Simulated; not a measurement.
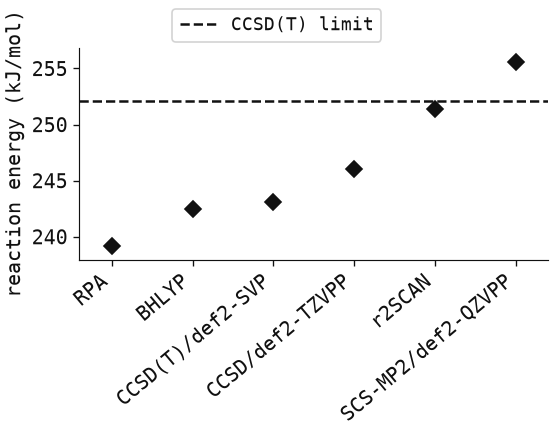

Electronic reaction energy of CH₉BSiSn ([SiH3]B[CH2][SnH3]) + CH₄ClFSi (C[SiH](F)Cl) → CH₈BFSi₂ (C[SiH](F)B[SiH3]) + CH₅ClSn (Cl[CH2][SnH3]) (SMILES in brackets) at several levels (functionals in def2-TZVPP unless a basis is named), isolated molecules at PBE0-D4 triple-zeta geometries, minima by their frequencies, no zero-point or thermal terms. The line is frozen-core CCSD(T) at the basis limit (MP2 extrapolated from triple and quadruple zeta, plus CCSD(T) less MP2 in a smaller set). RPA holds a correlation term that converges slowly with the basis, so part of the distance to the limit is basis error. The distance of CCSD(T)/def2-SVP, CCSD/def2-TZVPP and SCS-MP2/def2-QZVPP to the limit includes basis error. Core potentials past Kr.

What do zero-point energy and temperature add?

Answer. Zero-point change −4.5 kJ/mol; at 298.15 K and 1 bar the CCSD(T) limit plus thermal terms gives an enthalpy of reaction of 249.1 and a free energy of 243.9 kJ/mol (harmonic PBE0-D4 modes, ideal gas).

Give the values.

Answer.
```
             level  kJ/mol  less CCSD(T) limit
               RPA   239.2               −12.9
             BHLYP   242.5                −9.6
  CCSD(T)/def2-SVP   243.1                −9.1
   CCSD/def2-TZVPP   246.1                −6.1
            r2SCAN   251.4                −0.7
SCS-MP2/def2-QZVPP   255.5                 3.4
     CCSD(T) limit   252.1                 0.0
```

Note: outer-core shells are correlated without core-valence functions, which makes the correlated values less sure; spin-orbit coupling is left out, and with Sn it can shift these values; one conformer of each flexible molecule.
